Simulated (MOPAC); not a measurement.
# C3H5FO (SMILES CC1OC1F) at AM1, part 2 of 2

MOPAC 23.2.5.

## (3) The doublet cation: a structure relaxation at AM1

Contents of mol.mop:

```
AM1 DISP DOUBLET GNORM=0.05 CHARGE=1 CYCLES=300 THREADS=1 AUX(PRECISION=6)
optimise of C3H5FO

C -1.147209 1 -0.540739 1 0.127438 1
C 0.213267 1 -0.084554 1 0.525796 1
O 1.312681 1 -0.606717 1 -0.252447 1
C 1.055712 1 0.793433 1 -0.357172 1
F 0.630823 1 1.116249 1 -1.603539 1
H -1.917774 1 0.090661 1 0.632428 1
H -1.284469 1 -0.465726 1 -0.979490 1
H -1.294514 1 -1.606232 1 0.430994 1
H 0.408829 1 -0.078783 1 1.617532 1
H 1.837818 1 1.472710 1 0.037683 1
```

Command:

```bash
$ mopac mol.mop
```

mol.out:

```text
MOPAC v23.2.5
AM1 CALCULATION RESULTS

 *  AM1        - The AM1 Hamiltonian to be used
 *  DOUBLET    - SPIN STATE DEFINED AS A DOUBLET
 *
 *
 *
 *                 CHARGE ON SYSTEM = +1
 *
 *
 *
 *  THREADS=1  - MULTI-THREADING NOT USED
 *  CYCLES=    - DO A MAXIMUM OF 300 STEPS
 *  GNORM      - EXIT WHEN GRADIENT NORM DROPS BELOW 0.050
 *  AUX        - OUTPUT AUXILIARY INFORMATION
 *  DISP       - PRINT DISPERSION AND HYDROGEN BOND ENERGIES
AM1 DISP DOUBLET GNORM=0.05 CHARGE=1 CYCLES=300 THREADS=1 AUX(PRECISION=6)
 optimise of C3H5FO

   ATOM   CHEMICAL          X               Y               Z
  NUMBER   SYMBOL      (ANGSTROMS)     (ANGSTROMS)     (ANGSTROMS)

     1       C         -1.14720900  *  -0.54073900  *   0.12743800  *
     2       C          0.21326700  *  -0.08455400  *   0.52579600  *
     3       O          1.31268100  *  -0.60671700  *  -0.25244700  *
     4       C          1.05571200  *   0.79343300  *  -0.35717200  *
     5       F          0.63082300  *   1.11624900  *  -1.60353900  *
     6       H         -1.91777400  *   0.09066100  *   0.63242800  *
     7       H         -1.28446900  *  -0.46572600  *  -0.97949000  *
     8       H         -1.29451400  *  -1.60623200  *   0.43099400  *
     9       H          0.40882900  *  -0.07878300  *   1.61753200  *
    10       H          1.83781800  *   1.47271000  *   0.03768300  *

          CARTESIAN COORDINATES

    NO.       ATOM           X           Y           Z

     1         C         -1.1472     -0.5407      0.1274
     2         C          0.2133     -0.0846      0.5258
     3         O          1.3127     -0.6067     -0.2524
     4         C          1.0557      0.7934     -0.3572
     5         F          0.6308      1.1162     -1.6035
     6         H         -1.9178      0.0907      0.6324
     7         H         -1.2845     -0.4657     -0.9795
     8         H         -1.2945     -1.6062      0.4310
     9         H          0.4088     -0.0788      1.6175
    10         H          1.8378      1.4727      0.0377

           Empirical Formula: C3 H5 O F  =    10 atoms

      MOLECULAR POINT GROUP   :   C1

 DOUBLET STATE CALCULATION

          UHF CALCULATION, NO. OF ALPHA ELECTRONS =   15
                           NO. OF BETA  ELECTRONS =   14

          Geometry optimization using EF

          DIAGONAL MATRIX USED AS START HESSIAN

 CYCLE:     1 TIME:   0.008 TIME LEFT:  2.00D  GRAD.:   164.956 HEAT:  185.3489
 CYCLE:     2 TIME:   0.000 TIME LEFT:  2.00D  GRAD.:   131.964 HEAT:  175.5491
 CYCLE:     3 TIME:   0.008 TIME LEFT:  2.00D  GRAD.:    95.578 HEAT:  167.3311
 CYCLE:     4 TIME:   0.000 TIME LEFT:  2.00D  GRAD.:   146.168 HEAT:  165.8703
 CYCLE:     5 TIME:   0.008 TIME LEFT:  2.00D  GRAD.:   107.691 HEAT:  162.1252
 CYCLE:     6 TIME:   0.000 TIME LEFT:  2.00D  GRAD.:   115.399 HEAT:  160.4402
 CYCLE:     7 TIME:   0.000 TIME LEFT:  2.00D  GRAD.:    68.576 HEAT:  157.0415
 CYCLE:     8 TIME:   0.008 TIME LEFT:  2.00D  GRAD.:    87.577 HEAT:  155.4083
 CYCLE:     9 TIME:   0.000 TIME LEFT:  2.00D  GRAD.:   107.354 HEAT:  154.4691
 CYCLE:    10 TIME:   0.000 TIME LEFT:  2.00D  GRAD.:    96.209 HEAT:  150.4993
 CYCLE:    11 TIME:   0.008 TIME LEFT:  2.00D  GRAD.:    59.008 HEAT:  148.3807
 CYCLE:    12 TIME:   0.000 TIME LEFT:  2.00D  GRAD.:    56.313 HEAT:  147.3677
 CYCLE:    13 TIME:   0.000 TIME LEFT:  2.00D  GRAD.:    46.683 HEAT:  146.3732
 CYCLE:    14 TIME:   0.008 TIME LEFT:  2.00D  GRAD.:    37.697 HEAT:  145.5555
 CYCLE:    15 TIME:   0.000 TIME LEFT:  2.00D  GRAD.:    30.544 HEAT:  144.8380
 CYCLE:    16 TIME:   0.000 TIME LEFT:  2.00D  GRAD.:    35.490 HEAT:  143.7506
 CYCLE:    17 TIME:   0.008 TIME LEFT:  2.00D  GRAD.:    45.040 HEAT:  142.1985
 CYCLE:    18 TIME:   0.000 TIME LEFT:  2.00D  GRAD.:    66.681 HEAT:  139.5891
 CYCLE:    19 TIME:   0.000 TIME LEFT:  2.00D  GRAD.:    95.001 HEAT:  135.9971
 CYCLE:    20 TIME:   0.008 TIME LEFT:  2.00D  GRAD.:    56.556 HEAT:  130.8448
 CYCLE:    21 TIME:   0.000 TIME LEFT:  2.00D  GRAD.:    50.623 HEAT:  128.5585
 CYCLE:    22 TIME:   0.008 TIME LEFT:  2.00D  GRAD.:    81.097 HEAT:  127.6678
 CYCLE:    23 TIME:   0.000 TIME LEFT:  2.00D  GRAD.:    39.123 HEAT:  125.5497
 CYCLE:    24 TIME:   0.000 TIME LEFT:  2.00D  GRAD.:    33.891 HEAT:  124.9193
 CYCLE:    25 TIME:   0.008 TIME LEFT:  2.00D  GRAD.:    33.656 HEAT:  124.3039
 CYCLE:    26 TIME:   0.000 TIME LEFT:  2.00D  GRAD.:    26.316 HEAT:  123.7032
 CYCLE:    27 TIME:   0.000 TIME LEFT:  2.00D  GRAD.:    33.548 HEAT:  123.3358
 CYCLE:    28 TIME:   0.000 TIME LEFT:  2.00D  GRAD.:    20.088 HEAT:  122.7156
 CYCLE:    29 TIME:   0.008 TIME LEFT:  2.00D  GRAD.:    14.202 HEAT:  122.2334
 CYCLE:    30 TIME:   0.000 TIME LEFT:  2.00D  GRAD.:    16.874 HEAT:  121.9487
 CYCLE:    31 TIME:   0.000 TIME LEFT:  2.00D  GRAD.:    11.232 HEAT:  121.7426
 CYCLE:    32 TIME:   0.000 TIME LEFT:  2.00D  GRAD.:     7.711 HEAT:  121.6379
 CYCLE:    33 TIME:   0.008 TIME LEFT:  2.00D  GRAD.:     5.245 HEAT:  121.5822
 CYCLE:    34 TIME:   0.000 TIME LEFT:  2.00D  GRAD.:     4.031 HEAT:  121.5549
 CYCLE:    35 TIME:   0.000 TIME LEFT:  2.00D  GRAD.:     3.115 HEAT:  121.5354
 CYCLE:    36 TIME:   0.000 TIME LEFT:  2.00D  GRAD.:     2.245 HEAT:  121.5212
 CYCLE:    37 TIME:   0.008 TIME LEFT:  2.00D  GRAD.:     1.549 HEAT:  121.5149
 CYCLE:    38 TIME:   0.000 TIME LEFT:  2.00D  GRAD.:     0.945 HEAT:  121.5124
 CYCLE:    39 TIME:   0.000 TIME LEFT:  2.00D  GRAD.:     0.887 HEAT:  121.5109
 CYCLE:    40 TIME:   0.000 TIME LEFT:  2.00D  GRAD.:     1.281 HEAT:  121.5081
 CYCLE:    41 TIME:   0.008 TIME LEFT:  2.00D  GRAD.:     1.935 HEAT:  121.5029
 CYCLE:    42 TIME:   0.000 TIME LEFT:  2.00D  GRAD.:     2.959 HEAT:  121.4917
 CYCLE:    43 TIME:   0.000 TIME LEFT:  2.00D  GRAD.:     7.478 HEAT:  121.4583
 CYCLE:    44 TIME:   0.000 TIME LEFT:  2.00D  GRAD.:     7.347 HEAT:  121.4284
 CYCLE:    45 TIME:   0.008 TIME LEFT:  2.00D  GRAD.:     7.675 HEAT:  121.3302
 CYCLE:    46 TIME:   0.000 TIME LEFT:  2.00D  GRAD.:     7.763 HEAT:  121.2980
 CYCLE:    47 TIME:   0.008 TIME LEFT:  2.00D  GRAD.:    12.738 HEAT:  121.2798
 CYCLE:    48 TIME:   0.000 TIME LEFT:  2.00D  GRAD.:     8.020 HEAT:  121.1933
 CYCLE:    49 TIME:   0.000 TIME LEFT:  2.00D  GRAD.:     7.395 HEAT:  121.1563
 CYCLE:    50 TIME:   0.000 TIME LEFT:  2.00D  GRAD.:     6.327 HEAT:  121.1350
 CYCLE:    51 TIME:   0.008 TIME LEFT:  2.00D  GRAD.:     4.621 HEAT:  121.1041
 CYCLE:    52 TIME:   0.000 TIME LEFT:  2.00D  GRAD.:     6.722 HEAT:  121.0866
 CYCLE:    53 TIME:   0.000 TIME LEFT:  2.00D  GRAD.:     3.716 HEAT:  121.0690
 CYCLE:    54 TIME:   0.008 TIME LEFT:  2.00D  GRAD.:     3.457 HEAT:  121.0614
 CYCLE:    55 TIME:   0.000 TIME LEFT:  2.00D  GRAD.:     1.922 HEAT:  121.0551
 CYCLE:    56 TIME:   0.000 TIME LEFT:  2.00D  GRAD.:     1.253 HEAT:  121.0522
 CYCLE:    57 TIME:   0.000 TIME LEFT:  2.00D  GRAD.:     0.928 HEAT:  121.0506
 CYCLE:    58 TIME:   0.008 TIME LEFT:  2.00D  GRAD.:     0.430 HEAT:  121.0498
 CYCLE:    59 TIME:   0.000 TIME LEFT:  2.00D  GRAD.:     0.574 HEAT:  121.0492
 CYCLE:    60 TIME:   0.000 TIME LEFT:  2.00D  GRAD.:     0.375 HEAT:  121.0490
 CYCLE:    61 TIME:   0.000 TIME LEFT:  2.00D  GRAD.:     2.070 HEAT:  121.0524
 CYCLE:    62 TIME:   0.008 TIME LEFT:  2.00D  GRAD.:     0.245 HEAT:  121.0484
 CYCLE:    63 TIME:   0.000 TIME LEFT:  2.00D  GRAD.:     0.293 HEAT:  121.0485
 CYCLE:    64 TIME:   0.000 TIME LEFT:  2.00D  GRAD.:     0.227 HEAT:  121.0485
 CYCLE:    65 TIME:   0.000 TIME LEFT:  2.00D  GRAD.:     0.288 HEAT:  121.0483
 CYCLE:    66 TIME:   0.008 TIME LEFT:  2.00D  GRAD.:     0.303 HEAT:  121.0482
 CYCLE:    67 TIME:   0.000 TIME LEFT:  2.00D  GRAD.:     0.589 HEAT:  121.0477
 CYCLE:    68 TIME:   0.000 TIME LEFT:  2.00D  GRAD.:     0.951 HEAT:  121.0466
 CYCLE:    69 TIME:   0.000 TIME LEFT:  2.00D  GRAD.:     0.823 HEAT:  121.0457
 CYCLE:    70 TIME:   0.008 TIME LEFT:  2.00D  GRAD.:     2.619 HEAT:  121.0432
 CYCLE:    71 TIME:   0.000 TIME LEFT:  2.00D  GRAD.:     1.440 HEAT:  121.0422
 CYCLE:    72 TIME:   0.000 TIME LEFT:  2.00D  GRAD.:     0.755 HEAT:  121.0416
 CYCLE:    73 TIME:   0.008 TIME LEFT:  2.00D  GRAD.:     1.019 HEAT:  121.0403
 CYCLE:    74 TIME:   0.000 TIME LEFT:  2.00D  GRAD.:     1.747 HEAT:  121.0378
 CYCLE:    75 TIME:   0.000 TIME LEFT:  2.00D  GRAD.:     1.336 HEAT:  121.0365
 CYCLE:    76 TIME:   0.008 TIME LEFT:  2.00D  GRAD.:     0.927 HEAT:  121.0334
 CYCLE:    77 TIME:   0.000 TIME LEFT:  2.00D  GRAD.:     0.463 HEAT:  121.0320
 CYCLE:    78 TIME:   0.000 TIME LEFT:  2.00D  GRAD.:     1.890 HEAT:  121.0311
 CYCLE:    79 TIME:   0.000 TIME LEFT:  2.00D  GRAD.:     0.607 HEAT:  121.0297
 CYCLE:    80 TIME:   0.008 TIME LEFT:  2.00D  GRAD.:     0.611 HEAT:  121.0286
 CYCLE:    81 TIME:   0.000 TIME LEFT:  2.00D  GRAD.:     0.262 HEAT:  121.0280
 CYCLE:    82 TIME:   0.000 TIME LEFT:  2.00D  GRAD.:     0.400 HEAT:  121.0274
 CYCLE:    83 TIME:   0.008 TIME LEFT:  2.00D  GRAD.:     0.149 HEAT:  121.0276
 CYCLE:    84 TIME:   0.000 TIME LEFT:  2.00D  GRAD.:     0.169 HEAT:  121.0275
 CYCLE:    85 TIME:   0.000 TIME LEFT:  2.00D  GRAD.:     0.267 HEAT:  121.0272
 CYCLE:    86 TIME:   0.000 TIME LEFT:  2.00D  GRAD.:     0.096 HEAT:  121.0272
 CYCLE:    87 TIME:   0.008 TIME LEFT:  2.00D  GRAD.:     0.082 HEAT:  121.0272
 CYCLE:    88 TIME:   0.000 TIME LEFT:  2.00D  GRAD.:     0.495 HEAT:  121.0270
 CYCLE:    89 TIME:   0.000 TIME LEFT:  2.00D  GRAD.:     0.114 HEAT:  121.0270
 CYCLE:    90 TIME:   0.000 TIME LEFT:  2.00D  GRAD.:     0.173 HEAT:  121.0270
 CYCLE:    91 TIME:   0.008 TIME LEFT:  2.00D  GRAD.:     0.104 HEAT:  121.0270
 CYCLE:    92 TIME:   0.000 TIME LEFT:  2.00D  GRAD.:     0.042 HEAT:  121.0270

     GRADIENT =  0.04247 IS LESS THAN CUTOFF =  0.05000

 -------------------------------------------------------------------------------
 AM1 DISP DOUBLET GNORM=0.05 CHARGE=1 CYCLES=300 THREADS=1 AUX(PRECISION=6)
 optimise of C3H5FO

     GEOMETRY OPTIMISED USING EIGENVECTOR FOLLOWING (EF).
     SCF FIELD WAS ACHIEVED

                              AM1 CALCULATION

          FINAL HEAT OF FORMATION =        121.02700 KCAL/MOL =     506.37698 KJ/MOL

          TOTAL ENERGY            =     -28814.18959 KCAL/MOL = ELECTRONIC ENERGY + CORE-CORE REPULSION
          ENERGY OF ATOMS         =      28935.21660 KCAL/MOL
                              SUM =        121.02700 KCAL/MOL
          DISPERSION ENERGY       =          0.00000 KCAL/MOL
                              SUM =        121.02700 KCAL/MOL = FINAL HEAT OF FORMATION

          TOTAL ENERGY            =      -1249.50152 EV
          ELECTRONIC ENERGY       =      -3608.53475 EV
          CORE-CORE REPULSION     =       2359.03323 EV
          COSMO AREA              =        108.40 SQUARE ANGSTROMS
          COSMO VOLUME            =         93.52 CUBIC ANGSTROMS

          GRADIENT NORM           =          0.04247          =       0.01343 PER ATOM
          IONIZATION POTENTIAL    =         15.246766 EV
          ALPHA SOMO LUMO (EV)    =        -15.247 -6.952
          BETA  SOMO LUMO (EV)    =        -18.482 -6.975
          NO. OF ALPHA ELECTRONS  =         15
          NO. OF BETA  ELECTRONS  =         14
          MOLECULAR WEIGHT        =         76.0703         POINT GROUP:  C1

          MOLECULAR DIMENSIONS (Angstroms)

            Atom       Atom       Distance
            H    10    H     6     4.84116
            H     9    H     7     3.18252
            H    10    H     8     1.74136

          SCF CALCULATIONS        =        100

          WALL-CLOCK TIME         =      0.227 SECONDS
          COMPUTATION TIME        =      0.222 SECONDS

   ATOM   CHEMICAL          X               Y               Z
  NUMBER   SYMBOL      (ANGSTROMS)     (ANGSTROMS)     (ANGSTROMS)

     1       C         -1.19768517  *  -0.44990188  *   0.14645121  *
     2       C          0.14630652  *  -0.58576641  *   0.68037318  *
     3       O          1.21466841  *   0.05768049  *   0.29635326  *
     4       C          1.22675812  *   1.06729743  *  -0.68499661  *
     5       F          0.68337634  *   0.68014864  *  -1.80427899  *
     6       H         -1.94628913  *  -0.43162442  *   0.99073245  *
     7       H         -1.34385844  *   0.45899921  *  -0.49505943  *
     8       H         -1.44604314  *  -1.36171735  *  -0.47768679  *
     9       H          0.38891014  *  -1.29889794  *   1.51387642  *
    10       H          2.07444437  *   1.76338552  *  -0.57529407  *

                             CARTESIAN COORDINATES

   1    C       -1.197685173    -0.449901879     0.146451205
   2    C        0.146306518    -0.585766409     0.680373176
   3    O        1.214668412     0.057680491     0.296353263
   4    C        1.226758119     1.067297433    -0.684996614
   5    F        0.683376343     0.680148636    -1.804278990
   6    H       -1.946289129    -0.431624420     0.990732447
   7    H       -1.343858438     0.458999212    -0.495059434
   8    H       -1.446043144    -1.361717348    -0.477686788
   9    H        0.388910141    -1.298897940     1.513876421
  10    H        2.074444374     1.763385522    -0.575294071

           Empirical Formula: C3 H5 O F  =    10 atoms

      MOLECULAR POINT GROUP   :   C1

          ALPHA EIGENVALUES
 -56.88008 -47.36701 -38.52789 -33.84508 -28.53298 -25.06624 -24.48142 -23.81171
 -22.38477 -21.49456 -20.51894 -19.41409 -19.12147 -18.54726 -15.24677  -6.95225
  -4.92465  -3.14612  -2.62865  -2.19976  -1.55216  -1.36498  -0.96112  -0.78787
  -0.27457

           BETA EIGENVALUES
 -56.36404 -47.34384 -38.44780 -33.19430 -28.07248 -24.89827 -24.32860 -23.47924
 -21.85700 -20.95931 -20.34878 -19.36151 -19.12354 -18.48201  -6.97508  -4.93642
  -4.51654  -2.99075  -2.57859  -1.78164  -1.53107  -1.30879  -0.80791  -0.57517
   0.17242

              NET ATOMIC CHARGES AND DIPOLE CONTRIBUTIONS

  ATOM NO.   TYPE          CHARGE      No. of ELECS.   s-Pop       p-Pop
    1          C          -0.335225        4.3352     1.23591     3.09932
    2          C           0.308591        3.6914     1.31486     2.37655
    3          O          -0.095653        6.0957     1.84459     4.25106
    4          C           0.063776        3.9362     1.33179     2.60443
    5          F          -0.024679        7.0247     1.90124     5.12344
    6          H           0.194666        0.8053     0.80533
    7          H           0.166630        0.8334     0.83337
    8          H           0.207381        0.7926     0.79262
    9          H           0.239686        0.7603     0.76031
   10          H           0.274826        0.7252     0.72517
 DIPOLE           X         Y         Z       TOTAL
 POINT-CHG.    -1.303    -1.327     3.375     3.853
 HYBRID         0.079    -0.270    -0.326     0.431
 SUM           -1.224    -1.597     3.048     3.653

          ATOMIC ORBITAL ELECTRON POPULATIONS

     Atom    s        px        py        pz
    1  C   1.23591   0.90797   1.10696   1.08438
    2  C   1.31486   0.87236   0.72223   0.78196
    3  O   1.84459   1.35475   1.40524   1.49107
    4  C   1.33179   1.04115   0.84368   0.71960
    5  F   1.90124   1.79156   1.85752   1.47436
    6  H   0.80533
    7  H   0.83337
    8  H   0.79262
    9  H   0.76031
   10  H   0.72517

                    (SZ)    =    0.500000
                    (S**2)  =    0.756465

          ATOMIC ORBITAL SPIN POPULATIONS

    Atom   Total    s     px     py     pz
         Atomic
    1  C -0.0039 -0.001 -0.004 -0.001  0.001
    2  C  0.0970  0.008  0.003  0.057  0.028
    3  O -0.0412  0.001 -0.009 -0.010 -0.023
    4  C  0.8612  0.085  0.480  0.197  0.100
    5  F  0.1052  0.003  0.050  0.038  0.014
    6  H  0.0016  0.002
    7  H  0.0002  0.000
    8  H  0.0078  0.008
    9  H -0.0075 -0.008
   10  H -0.0202 -0.020

 *                    *
 * JOB ENDED NORMALLY *
 *                    *

 TOTAL JOB TIME:             0.23 SECONDS

 == MOPAC DONE ==
```

Wall time 0.24 s (1 thread of Arm Neoverse V1, shared host).

Step by step:

| step | energy from the first frame kept (eV) | largest force (eV/Å) |
| --- | --- | --- |
| 0 | 0.0000 | 4.7504 |
| 4 | -1.0071 | 3.0265 |
| 8 | -1.3391 | 2.3780 |
| 12 | -1.6901 | 1.0406 |
| 16 | -1.8712 | 0.9811 |
| 20 | -2.4627 | 1.0596 |
| 24 | -2.6472 | 0.9952 |
| 28 | -2.7369 | 0.2479 |
| 32 | -2.7652 | 0.1191 |
| 36 | -2.7681 | 0.0381 |
| 40 | -2.7686 | 0.0486 |
| 44 | -2.7761 | 0.1973 |
| 48 | -2.7837 | 0.1832 |
| 52 | -2.7874 | 0.0974 |
| 56 | -2.7882 | 0.0173 |
| 60 | -2.7882 | 0.0507 |
| 64 | -2.7883 | 0.0052 |
| 68 | -2.7885 | 0.0188 |
| 72 | -2.7887 | 0.0272 |
| 76 | -2.7890 | 0.0101 |
| 80 | -2.7892 | 0.0048 |
| 84 | -2.7893 | 0.0073 |
| 88 | -2.7893 | 0.0028 |
| 91 | -2.7893 | 0.0010 |

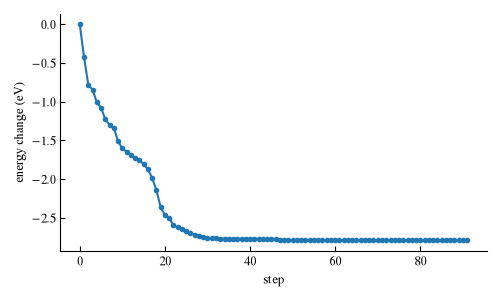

Energy along the run.

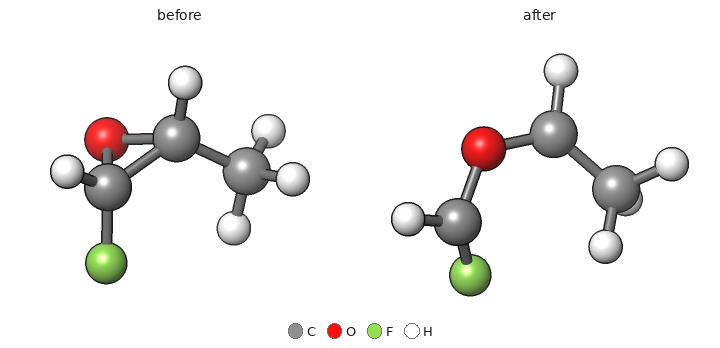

Before and after, at one scale.

After the run. Bond lengths: C1–C2 1.453 Å, C2–O3 1.305 Å, O3–C4 1.408 Å, C4–F5 1.303 Å, C1–H6 1.129 Å, C1–H7 1.122 Å, C1–H8 1.133 Å, C2–H9 1.123 Å, C4–H10 1.102 Å. Some angles: C1–C2–O3 127.1°, C2–O3–C4 124.5°, O3–C4–F5 112.5°, C1–C2–H9 122.1°, O3–C2–H9 110.8°, C2–C1–H6 109.9°, C2–C1–H7 114.0°, C2–C1–H8 109.3°, O3–C4–H10 113.0°, F5–C4–H10 126.4°.

## (4) Summary of results

The summary covers parts 1 to 2.

Level: AM1.

```
                                                               quantity           value
                                    run 1, AM1: total energy at the end    -46.21691 Eh
                                              run 1, AM1: dipole moment          2.35 D
                                                run 1, AM1: HOMO energy       -11.23 eV
                                                run 1, AM1: LUMO energy         1.85 eV
                                              run 1, AM1: HOMO–LUMO gap        13.08 eV
                                          run 1, AM1: heat of formation  -66.3 kcal/mol
                                doublet cation: total energy at the end    -45.91833 Eh
                             doublet cation: HOMO energy (over α and β)       -15.25 eV
                             doublet cation: LUMO energy (over α and β)        -6.97 eV
                                      doublet cation: heat of formation  121.0 kcal/mol
                                                   doublet cation: ⟨S²⟩           0.756
adiabatic ionisation energy (to the doublet cation, no zero-point term)        8.125 eV
```

**Reading.** The adiabatic ionisation energy (to the doublet cation, no zero-point term) is 8.12 eV (784 kJ/mol). The second species lost a bond as it relaxed, so this leads to another structure. The optimisation (run 1, AM1) took 52 steps and changed the energy by -0.244 eV. Mulliken charges (run 1, AM1) run from -0.35 on C1 to +0.23 on H10. The optimisation (doublet cation) took 91 steps and changed the energy by -2.789 eV. Bonds broke or formed on the way.
